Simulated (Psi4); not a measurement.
**BH2O (SMILES [BH]O) at USCAN/6-31G(d) (spherical functions, sweep point 3)**

What is the vertical ionisation energy of BH2O at USCAN/6-31G* (spherical functions, sweep point 3)? 

Program for the calculation: Psi4 1.11.

### 1 The system as given

BH2O has 4 atoms, charge 0, and is taken as a doublet. SMILES: `[BH]O`. Geometry: relaxed at PBE0-D4/def2-TZVP.

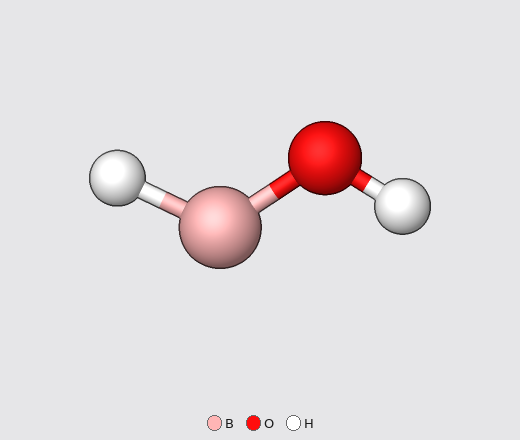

The structure, seen from a chosen angle (boron pink, oxygen red, hydrogen white).

### 2 The energy at USCAN/6-31G(d) (spherical functions, sweep point 3)

Input file input.in:

```
memory 1.6 GB

molecule {
  0 2
  B     -0.006100    -0.485500     0.388300
  O      0.119700     0.544500    -0.448600
  H     -1.064200    -1.032400     0.540300
  H      1.006100     0.913200    -0.500300
  symmetry c1
}

set basis 6-31G*
set reference uks
set puream true
set scf_type pk
set dft_radial_points 99
set dft_spherical_points 590
set maxiter 150

energy('scan')
```

Run with:

```bash
$ psi4 -n 1 input.in input.out
```

input.out:

```text
[...]
  Running in c1 symmetry.
[...]
  Nuclear repulsion =   25.941696431051930
[...]
  Multiplicity = 2
[...]
  Nalpha       = 8
  Nbeta        = 7
[...]
    Number of basis functions: 32
[...]
   @UKS iter   1:  -101.04965605465088   -2.84252e-01   1.80796e-02 DIIS/ADIIS
[...]
   @UKS iter   8:  -101.18132513658794   -5.91169e-09   7.72376e-07 DIIS
[...]
   @S^2 Observed:                7.519787817E-01
[...]
    Orbital Energies [Eh]
    ---------------------
    Alpha Occupied:
       1A    -19.003575     2A     -6.658330     3A     -1.016741
       4A     -0.550964     5A     -0.393073     6A     -0.374168
       7A     -0.345639     8A     -0.158772
    Alpha Virtual:
       9A     -0.032739    10A      0.066768    11A      0.197387
      12A      0.210385    13A      0.418695    14A      0.440056
      15A      0.457446    16A      0.597776    17A      0.757986
      18A      0.925549    19A      0.926311    20A      0.952299
      21A      1.090912    22A      1.199984    23A      1.262938
      24A      1.373663    25A      1.515504    26A      1.553531
[...]
  @UKS Final Energy:  -101.18132513658794
   => Energetics <=
    Nuclear Repulsion Energy =             25.9416964310519305
    One-Electron Energy =                -188.7726735434313809
    Two-Electron Energy =                  75.0006357815997262
    DFT Exchange-Correlation Energy =     -13.3509838058082106
    Empirical Dispersion Energy =           0.0000000000000000
    VV10 Nonlocal Energy =                  0.0000000000000000
    Total Energy =                       -101.1813251365879438
[...]
 Multipole Moments:
 ------------------------------------------------------------------------------------
     Multipole            Electronic (a.u.)      Nuclear  (a.u.)        Total (a.u.)
 ------------------------------------------------------------------------------------
 L = 1.  Multiply by 2.5417464519 to convert [e a0] to [Debye]
 Dipole X            :          0.6488437           -0.1051617            0.5436820
 Dipole Y            :          0.1072745            0.2503438            0.3576183
 Dipole Z            :          0.1004207           -0.2436892           -0.1432685
 Magnitude           :                                                    0.6663384
[...]
```

Wall time 15 s (1 thread of Intel Xeon Platinum 8375C at 2.90GHz (Ice Lake), shared host); peak memory 0.73 GiB.

### 3 The singlet cation at the same level

Input file bh2o.dat:

```
memory 1600 MB

molecule {
  1 1
  B     -0.006100    -0.485500     0.388300
  O      0.119700     0.544500    -0.448600
  H     -1.064200    -1.032400     0.540300
  H      1.006100     0.913200    -0.500300
  symmetry c1
}

set {
  basis 6-31G*
  puream true
  scf_type pk
  dft_radial_points 99
  dft_spherical_points 590
}

energy("scan")
print_variables()
```

Run with:

```bash
$ psi4 bh2o.dat bh2o.out -n 1
```

bh2o.out:

```text
[...]
  Running in c1 symmetry.
[...]
  Nuclear repulsion =   25.941696431051930
[...]
  Multiplicity = 1
[...]
  Nalpha       = 7
  Nbeta        = 7
[...]
    Number of basis functions: 32
[...]
   @RKS iter   1:  -100.74362111017605    2.17830e-02   1.74226e-02 ADIIS/DIIS
[...]
   @RKS iter   8:  -100.87245761857309   -2.60478e-08   4.46773e-07 DIIS
[...]
    Orbital Energies [Eh]
    ---------------------
    Doubly Occupied:
       1A    -19.338938     2A     -7.068279     3A     -1.338940
       4A     -0.865771     5A     -0.704791     6A     -0.696697
       7A     -0.659331
[...]
  @RKS Final Energy:  -100.87245761857309
   => Energetics <=
    Nuclear Repulsion Energy =             25.9416964310519305
    One-Electron Energy =                -183.8255675867029311
    Two-Electron Energy =                  69.9968927452887044
    DFT Exchange-Correlation Energy =     -12.9854792082107924
    Empirical Dispersion Energy =           0.0000000000000000
    VV10 Nonlocal Energy =                  0.0000000000000000
    Total Energy =                       -100.8724576185730939
[...]
 Multipole Moments:
 ------------------------------------------------------------------------------------
     Multipole            Electronic (a.u.)      Nuclear  (a.u.)        Total (a.u.)
 ------------------------------------------------------------------------------------
 L = 1.  Multiply by 2.5417464519 to convert [e a0] to [Debye]
 Dipole X            :          0.7911538           -0.1051617            0.6859922
 Dipole Y            :         -0.8583370            0.2503438           -0.6079932
 Dipole Z            :          0.9616899           -0.2436892            0.7180007
 Magnitude           :                                                    1.1643737
[...]
```

It took 9.3 s on 1 thread of Intel Xeon Platinum 8375C at 2.90GHz (Ice Lake), shared host; peak memory 0.73 GiB.

### 4 Results

Level: USCAN/6-31G* (spherical functions, sweep point 3).

| quantity | value |
| --- | --- |
| doublet BH2O: total energy | -101.18133 Eh |
| doublet BH2O: dipole moment | 1.69 D |
| doublet BH2O: HOMO energy (highest over α and β) | -4.32 eV |
| doublet BH2O: LUMO energy (lowest over α and β) | -0.89 eV |
| doublet BH2O: ⟨S²⟩ | 0.752 |
| singlet cation: total energy | -100.87246 Eh |
| singlet cation: HOMO energy | -17.94 eV |
| singlet cation: LUMO energy | -11.93 eV |
| singlet cation: HOMO–LUMO gap | 6.01 eV |
| vertical ionisation energy (to the singlet cation) | 8.405 eV |

**Reading.** Removing an electron at fixed nuclei costs 8.40 eV (811 kJ/mol). Only the singlet of the ionised species was computed; a triplet could lie lower.
